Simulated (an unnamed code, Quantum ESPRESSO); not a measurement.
# Tuning the work function of Fe(100), part 3 of 9

Aim: how a monolayer of each of several elements shifts the work function of Fe(100).

Quantum ESPRESSO 7.5; plane-wave DFT, PBE, GBRV ultrasoft pseudopotentials; geometry by the unnamed code with PAW datasets.

So far. Step 3 (Self-consistent run, clean face): The run needed 26 iterations to bring the estimated error under 1e-07 Ry; the largest force on any atom, held or free, is 0.46 eV/Å. The cell keeps a moment of 13.6 μB. Step 3 (Self-consistent run, clean face): Inside the slab this potential holds the local part of the pseudopotentials, which can be repulsive at the nuclei; only its value in the vacuum has a meaning of its own.

## 4. Projected density of states, clean face

Projections on atomic orbitals tell which layers and orbitals hold the states near the zero of energy.

clean.pdos.in reads:

```
&projwfc
  prefix = 'clean.esm'
  outdir = './out'
  filpdos = 'clean.pdos'
  Emin = -11.866
  Emax = 0.134
  DeltaE = 0.1
  ngauss = 0
  degauss = 0.01
/
```

Launch:

```
$ OMP_NUM_THREADS=1 mpirun -n 4 projwfc.x -in clean.pdos.in > clean.pdos.out
```

Numbers of over 12 decimals in the logs are rounded to 6 here.

The log of the run:

```text
[banner, memory and clock lines left out]
Program PROJWFC v.7.5 starts

          URL

     ./out/clean.esm.save/

     IMPORTANT: XC functional enforced from input :
     Exchange-correlation= PBE
                           (   1   4   3   4   0   0   0)
     Any further DFT definition will be discarded
     Please, verify this is what you really want

     Check: negative core charge=   -0.000032

     negative rho (up, down):  3.779E-04 8.324E-04

     Gaussian broadening (read from input): ngauss,degauss=   0    0.010000

     Calling projwave ....
     one sub-group per band group will be used

     linear algebra parallelized on   4 procs

  Problem Sizes
  natomwfc =           65
  nx       =           33
  nbnd     =           48
  nkstot   =           30
  npwx     =         1324
  nkb      =           90

     Atomic states used for projection
     (read from pseudopotential files):

     state #   1: atom   1 (Fe ), wfc  1 (l=0 m= 1)
     state #   2: atom   1 (Fe ), wfc  2 (l=1 m= 1)
     state #   3: atom   1 (Fe ), wfc  2 (l=1 m= 2)
     state #   4: atom   1 (Fe ), wfc  2 (l=1 m= 3)
     state #   5: atom   1 (Fe ), wfc  3 (l=2 m= 1)
     state #   6: atom   1 (Fe ), wfc  3 (l=2 m= 2)
     state #   7: atom   1 (Fe ), wfc  3 (l=2 m= 3)
     state #   8: atom   1 (Fe ), wfc  3 (l=2 m= 4)
     state #   9: atom   1 (Fe ), wfc  3 (l=2 m= 5)
     state #  10: atom   1 (Fe ), wfc  4 (l=0 m= 1)
     state #  11: atom   1 (Fe ), wfc  5 (l=1 m= 1)
     state #  12: atom   1 (Fe ), wfc  5 (l=1 m= 2)
     state #  13: atom   1 (Fe ), wfc  5 (l=1 m= 3)
     state #  14: atom   2 (Fe ), wfc  1 (l=0 m= 1)
     state #  15: atom   2 (Fe ), wfc  2 (l=1 m= 1)
     state #  16: atom   2 (Fe ), wfc  2 (l=1 m= 2)
     state #  17: atom   2 (Fe ), wfc  2 (l=1 m= 3)
     state #  18: atom   2 (Fe ), wfc  3 (l=2 m= 1)
     state #  19: atom   2 (Fe ), wfc  3 (l=2 m= 2)
     state #  20: atom   2 (Fe ), wfc  3 (l=2 m= 3)
     state #  21: atom   2 (Fe ), wfc  3 (l=2 m= 4)
     state #  22: atom   2 (Fe ), wfc  3 (l=2 m= 5)
     state #  23: atom   2 (Fe ), wfc  4 (l=0 m= 1)
     state #  24: atom   2 (Fe ), wfc  5 (l=1 m= 1)
     state #  25: atom   2 (Fe ), wfc  5 (l=1 m= 2)
     state #  26: atom   2 (Fe ), wfc  5 (l=1 m= 3)
     state #  27: atom   3 (Fe ), wfc  1 (l=0 m= 1)
     state #  28: atom   3 (Fe ), wfc  2 (l=1 m= 1)
     state #  29: atom   3 (Fe ), wfc  2 (l=1 m= 2)
     state #  30: atom   3 (Fe ), wfc  2 (l=1 m= 3)
     state #  31: atom   3 (Fe ), wfc  3 (l=2 m= 1)
     state #  32: atom   3 (Fe ), wfc  3 (l=2 m= 2)
     state #  33: atom   3 (Fe ), wfc  3 (l=2 m= 3)
     state #  34: atom   3 (Fe ), wfc  3 (l=2 m= 4)
     state #  35: atom   3 (Fe ), wfc  3 (l=2 m= 5)
     state #  36: atom   3 (Fe ), wfc  4 (l=0 m= 1)
     state #  37: atom   3 (Fe ), wfc  5 (l=1 m= 1)
     state #  38: atom   3 (Fe ), wfc  5 (l=1 m= 2)
     state #  39: atom   3 (Fe ), wfc  5 (l=1 m= 3)
     state #  40: atom   4 (Fe ), wfc  1 (l=0 m= 1)
     state #  41: atom   4 (Fe ), wfc  2 (l=1 m= 1)
     state #  42: atom   4 (Fe ), wfc  2 (l=1 m= 2)
     state #  43: atom   4 (Fe ), wfc  2 (l=1 m= 3)
     state #  44: atom   4 (Fe ), wfc  3 (l=2 m= 1)
     state #  45: atom   4 (Fe ), wfc  3 (l=2 m= 2)
     state #  46: atom   4 (Fe ), wfc  3 (l=2 m= 3)
     state #  47: atom   4 (Fe ), wfc  3 (l=2 m= 4)
     state #  48: atom   4 (Fe ), wfc  3 (l=2 m= 5)
     state #  49: atom   4 (Fe ), wfc  4 (l=0 m= 1)
     state #  50: atom   4 (Fe ), wfc  5 (l=1 m= 1)
     state #  51: atom   4 (Fe ), wfc  5 (l=1 m= 2)
     state #  52: atom   4 (Fe ), wfc  5 (l=1 m= 3)
     state #  53: atom   5 (Fe ), wfc  1 (l=0 m= 1)
     state #  54: atom   5 (Fe ), wfc  2 (l=1 m= 1)
     state #  55: atom   5 (Fe ), wfc  2 (l=1 m= 2)
     state #  56: atom   5 (Fe ), wfc  2 (l=1 m= 3)
     state #  57: atom   5 (Fe ), wfc  3 (l=2 m= 1)
     state #  58: atom   5 (Fe ), wfc  3 (l=2 m= 2)
     state #  59: atom   5 (Fe ), wfc  3 (l=2 m= 3)
     state #  60: atom   5 (Fe ), wfc  3 (l=2 m= 4)
     state #  61: atom   5 (Fe ), wfc  3 (l=2 m= 5)
     state #  62: atom   5 (Fe ), wfc  4 (l=0 m= 1)
     state #  63: atom   5 (Fe ), wfc  5 (l=1 m= 1)
     state #  64: atom   5 (Fe ), wfc  5 (l=1 m= 2)
     state #  65: atom   5 (Fe ), wfc  5 (l=1 m= 3)

[... projections of each state ...]
Lowdin Charges:

     Atom #   1: total charge =  15.7804, s =  2.5076, p =  6.9419, d =  6.3309,
                 spin up      =   9.4738, s =  1.2598,
                 spin up      =   9.4738, p =  3.4779, pz=  1.1317, px=  1.1731, py=  1.1731,
                 spin up      =   9.4738, d =  4.7361, dz2=  0.9607, dxz=  0.9507, dyz=  0.9507, dx2-y2=  0.9350, dxy=  0.9390,
                 spin down    =   6.3065, s =  1.2478,
                 spin down    =   6.3065, p =  3.4640, pz=  1.0998, px=  1.1821, py=  1.1821,
                 spin down    =   6.3065, d =  1.5948, dz2=  0.2713, dxz=  0.3186, dyz=  0.3186, dx2-y2=  0.2964, dxy=  0.3898,
                 polarization =   3.1673, s =  0.0121, p =  0.0139, d =  3.1413,
     Atom #   2: total charge =  16.0545, s =  2.4188, p =  7.2465, d =  6.3892,
                 spin up      =   9.2405, s =  1.1944,
                 spin up      =   9.2405, p =  3.5511, pz=  1.1924, px=  1.1793, py=  1.1793,
                 spin up      =   9.2405, d =  4.4950, dz2=  0.9063, dxz=  0.8900, dyz=  0.8900, dx2-y2=  0.9053, dxy=  0.9035,
                 spin down    =   6.8140, s =  1.2244,
                 spin down    =   6.8140, p =  3.6955, pz=  1.2398, px=  1.2278, py=  1.2278,
                 spin down    =   6.8140, d =  1.8942, dz2=  0.2766, dxz=  0.4614, dyz=  0.4614, dx2-y2=  0.2520, dxy=  0.4428,
                 polarization =   2.4265, s = -0.0299, p = -0.1444, d =  2.6008,
     Atom #   3: total charge =  15.9457, s =  2.4068, p =  7.1910, d =  6.3479,
                 spin up      =   9.2629, s =  1.1942,
                 spin up      =   9.2629, p =  3.5250, pz=  1.1763, px=  1.1744, py=  1.1744,
                 spin up      =   9.2629, d =  4.5437, dz2=  0.9379, dxz=  0.8975, dyz=  0.8975, dx2-y2=  0.9202, dxy=  0.8906,
                 spin down    =   6.6828, s =  1.2127,
                 spin down    =   6.6828, p =  3.6660, pz=  1.2256, px=  1.2202, py=  1.2202,
                 spin down    =   6.6828, d =  1.8041, dz2=  0.2516, dxz=  0.4274, dyz=  0.4274, dx2-y2=  0.2922, dxy=  0.4054,
                 polarization =   2.5801, s = -0.0185, p = -0.1409, d =  2.7396,
     Atom #   4: total charge =  16.0665, s =  2.4150, p =  7.2485, d =  6.4030,
                 spin up      =   9.2189, s =  1.1929,
                 spin up      =   9.2189, p =  3.5555, pz=  1.1936, px=  1.1809, py=  1.1809,
                 spin up      =   9.2189, d =  4.4706, dz2=  0.9033, dxz=  0.8822, dyz=  0.8822, dx2-y2=  0.9021, dxy=  0.9008,
                 spin down    =   6.8475, s =  1.2221,
                 spin down    =   6.8475, p =  3.6930, pz=  1.2379, px=  1.2276, py=  1.2276,
                 spin down    =   6.8475, d =  1.9324, dz2=  0.2780, dxz=  0.4749, dyz=  0.4749, dx2-y2=  0.2528, dxy=  0.4519,
                 polarization =   2.3714, s = -0.0292, p = -0.1375, d =  2.5381,
     Atom #   5: total charge =  15.7761, s =  2.4971, p =  6.9459, d =  6.3331,
                 spin up      =   9.4604, s =  1.2539,
                 spin up      =   9.4604, p =  3.4829, pz=  1.1349, px=  1.1740, py=  1.1740,
                 spin up      =   9.4604, d =  4.7236, dz2=  0.9586, dxz=  0.9503, dyz=  0.9503, dx2-y2=  0.9339, dxy=  0.9305,
                 spin down    =   6.3157, s =  1.2432,
                 spin down    =   6.3157, p =  3.4630, pz=  1.0995, px=  1.1817, py=  1.1817,
                 spin down    =   6.3157, d =  1.6095, dz2=  0.2782, dxz=  0.3086, dyz=  0.3086, dx2-y2=  0.2852, dxy=  0.4288,
                 polarization =   3.1448, s =  0.0108, p =  0.0199, d =  3.1141,
     Spilling Parameter:   0.0047

Note: The following floating-point exceptions are signalling: IEEE_DIVIDE_BY_ZERO IEEE_UNDERFLOW_FLAG
Note: The following floating-point exceptions are signalling: IEEE_DIVIDE_BY_ZERO IEEE_UNDERFLOW_FLAG
Note: The following floating-point exceptions are signalling: IEEE_DIVIDE_BY_ZERO IEEE_UNDERFLOW_FLAG
Note: The following floating-point exceptions are signalling: IEEE_DIVIDE_BY_ZERO IEEE_UNDERFLOW_FLAG
```

Read from the output:

```
spilling of the projection : 0.0047
```

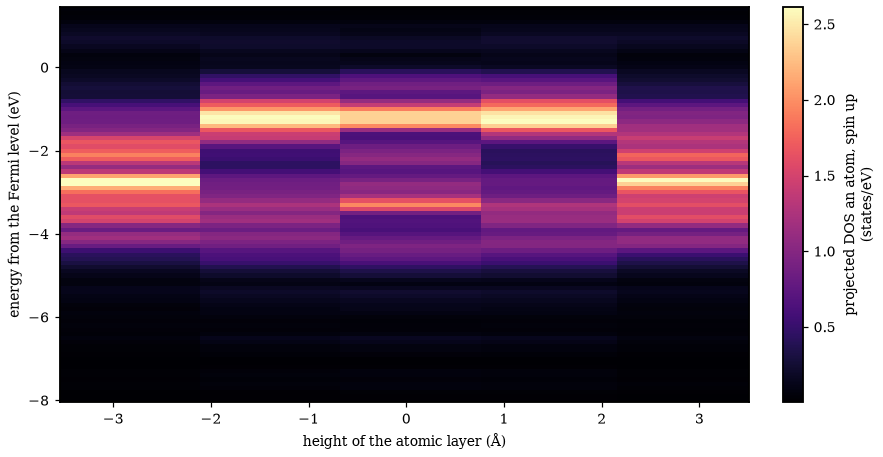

Projected DOS an atom, spin up over height of the atomic layer and energy from the Fermi level. Columns are the atomic layers from the bottom up.

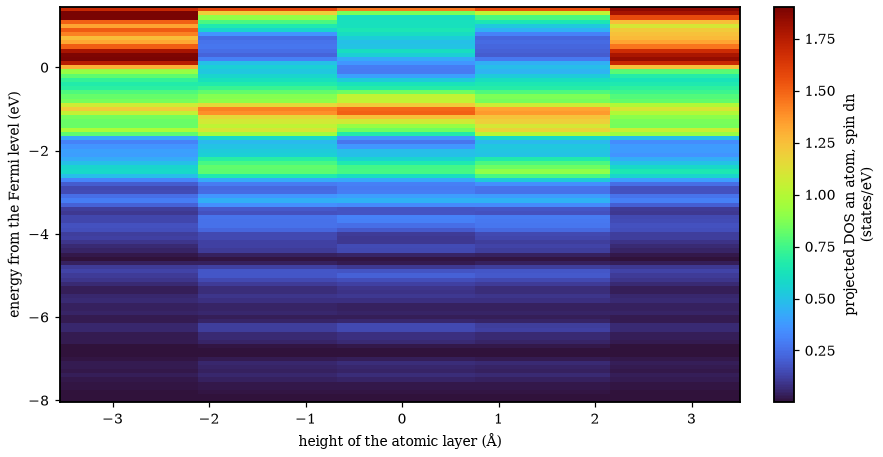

Projected DOS an atom, spin dn over height of the atomic layer and energy from the Fermi level. Columns are the atomic layers from the bottom up.

The atomic orbitals miss 0.5 % of the occupied states; for empty states the projections can miss much more.

## 5. Geometry from the unnamed code, O overlayer

Level of this step: plane-wave DFT, PBE, unnamed-code PAW (unnamed code).

System of this step: Fe(100), 5 layers, one monolayer of O on hollow sites. The cell holds 6 atoms: 5 Fe and 1 O. Its edges and angles: a = 2.870 Å, b = 2.870 Å, c = 24.740 Å, α = 90.0°, β = 90.0°, γ = 90.0°. It derives from Fe. Vacuum lies along c.

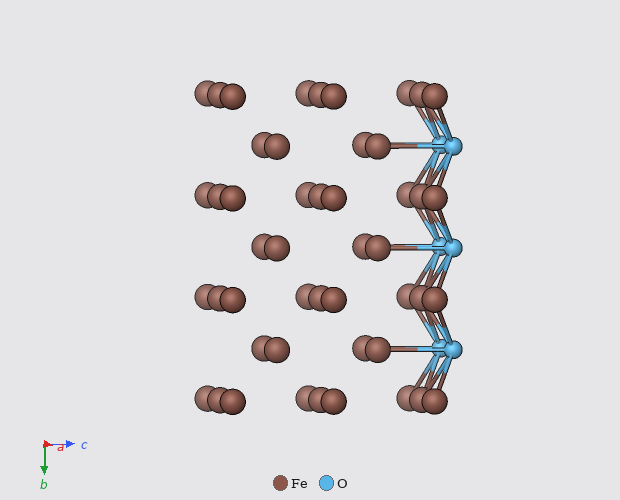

The cell of this step (iron brown, oxygen blue). 2×3×1 cells are drawn. Some periodic images of atoms are drawn too.

input.yaml reads:

```yaml
crystal:
  lattice:
    - [2.87, 0.0, 0.0]
    - [0.0, 2.87, 0.0]
    - [0.0, 0.0, 24.74]
  atoms:
    - { symbol: Fe, position: [0.0, 0.0, 0.3354890865], spin: 2.5 }
    - { symbol: Fe, position: [0.5, 0.5, 0.3934923201], spin: 2.5 }
    - { symbol: Fe, position: [0.0, 0.0, 0.4514955538], spin: 2.5 }
    - { symbol: Fe, position: [0.5, 0.5, 0.5094987874], spin: 2.5 }
    - { symbol: Fe, position: [0.0, 0.0, 0.567502021], spin: 2.5 }
    - { symbol: O, position: [0.5, 0.5, 0.5960835401] }
magnetization:
  spin_polarized: true
kpoints:
  mp_grid: { grid: [8, 8, 1] }
hamiltonian:
  xc: pbe
scf:
  occupations: { method: fermi_dirac, width: 0.1 }
  convergence: { dr2_threshold: 1.0e-08 }
efield:
  axis: 3
  dipole_correction: true
  ramp_position: 0.97
  ramp_width: 0.04
relax:
  f_tol: 0.01
  constraints: [{ sites: [0, 1, 2] }]
output:
  write_potential: true
  write_density: true
  volumetric_format: npy
```

Launch:

```
$ dft run input.yaml --threads 4 --pin off --max-ram 8192MiB --backend cpu --events-out ev --progress --plain --runs-dir out
```

The log of the run:

```text
[...]
Crystal: 6 atoms, lattice volume = 203.781 Å³
Basis set: ecut = 420 eV, 3991 PW (Γ), exchange–correlation on 40×40×360 points (8 copies of the dense FFT grid, shifted against one another)
Bands: 60, of which v1, the nominal top of the filled ones, is band 43 counted from 1 (42 counted from 0)
[...]
F+E_penalty+E_count = -22967.76443558 eV   max|allowed force component| = 1.578e-3 eV/Å
  atoms:
    - { symbol: Fe, position: [0.0, 0.0, 0.335489] }
    - { symbol: Fe, position: [0.5, 0.5, 0.3934923201] }
    - { symbol: Fe, position: [0.0, 0.0, 0.451496] }
    - { symbol: Fe, position: [0.5, 0.5, 0.508041] }
    - { symbol: Fe, position: [0, 0.0, 0.573009] }
    - { symbol: O, position: [0.5, 0.5, 0.590273] }
[key lines of the parts left out:]
SCF converged after 10 iterations
Magnetization: 13.9514 μB (49.9757 up, 36.0243 down)
Free energy (F): -22967.764436 eV
Fermi energy:    2.828386 eV
Dipole field:    D = -0.020607 V/Å  (p = -0.023207 e·Å, saw-weighted, corrected)
Work function:   Φ+ = 4.3515 eV   Φ− = 3.8417 eV
```

Elapsed: 61 s, on 4 threads; peak memory 0.71 GiB; 3.9 min of CPU time.

Step by step:

```csv
step,energy less that of the first step (eV),largest force component (eV/Å)
1,0.0000,1.9105
2,-0.1625,0.9980
3,-0.2361,0.1289
4,-0.2373,0.0232
5,-0.2373,0.0016
```

Forces are held to the 8 operations that the run works with; a distortion that breaks them can't arise in this run.

The atoms that moved most (Å):

```csv
atom,dx,dy,dz,length
O6,0.000,0.000,-0.144,0.144
Fe5,0.000,0.000,0.136,0.136
Fe4,0.000,0.000,-0.036,0.036
```

The relaxation lowers the energy by 40 meV an atom. Held were the atoms numbered 1, 2 and 3; the forces quoted are those on the free ones.

Read from the output:

- free energy: -22967.7644 eV
- energy at zero smearing: -22967.6820 eV
- smearing term TS: 0.1648 eV
- Fermi energy: 2.828 eV
- magnetization: 13.95 μB
- absolute magnetization: 14.53 μB
- site moments: 2.964, 2.412, 2.524, 2.462, 3.050, 0.2196 μB
- work function of the upper face: 4.352 eV
- work function of the lower face: 3.842 eV
- dipole along the normal: -0.02321 e·Å

(Part 3 of 9 ends here.)

[Logs are printed without paths, hosts, clocks, repeated set-up lines and the standing remarks that a program may print on its own settings, such as how far it seeks lower states.]

[Hosts, paths, dates, database ids (printed as entryN), source tags and the programs' standing remarks are cut or masked in the printed files.]

[Maps of the electrostatic potential energy from the unnamed code leave out the sawtooth potential of an applied field or a dipole correction, so their vacuum need not be flat; planar profiles and work functions include it.]
